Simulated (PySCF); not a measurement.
```xyz
8
charge 0, multiplicity 1
Si   -0.4264   -0.2827   -0.6229
Cl    1.9201   -0.5406   -0.5681
H    -0.4913   -1.7303   -0.6630
H    -0.1782    0.7617   -1.6049
H    -1.8198    0.0528   -0.2165
H     1.0312    0.1495    1.1163
O     0.0628    0.3267    1.2032
H    -0.0984    1.2628    1.3560
```

Geometry: start.

Describe the molecule in this file.

Formula ClH₅OSi. Coordination, clear cases only: 1 O trigonal pyramidal.

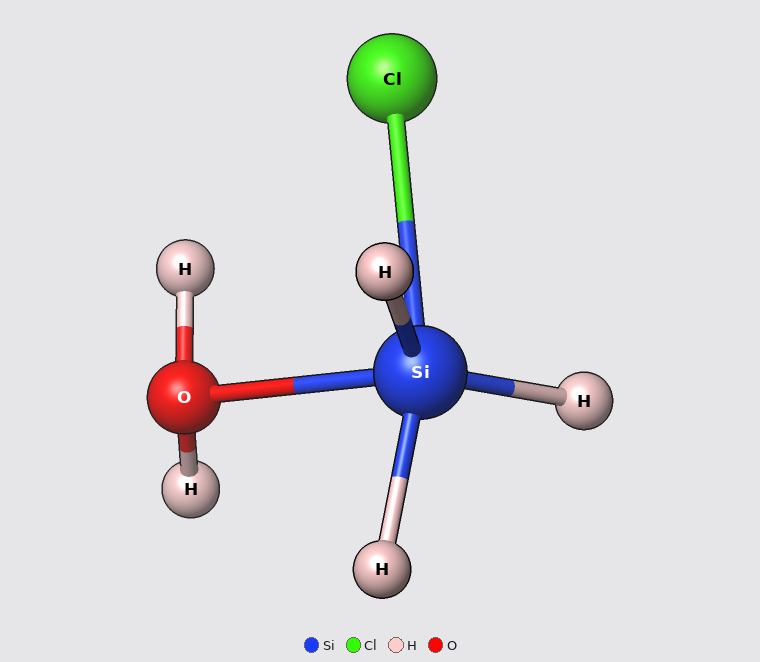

Figure made from data computed with PySCF.

Time and hardware: the PBE0-D4/def2-SVP run behind this (8 atoms in its input) took 40 s on 4 threads of Arm Neoverse V2. The host was shared with other jobs.
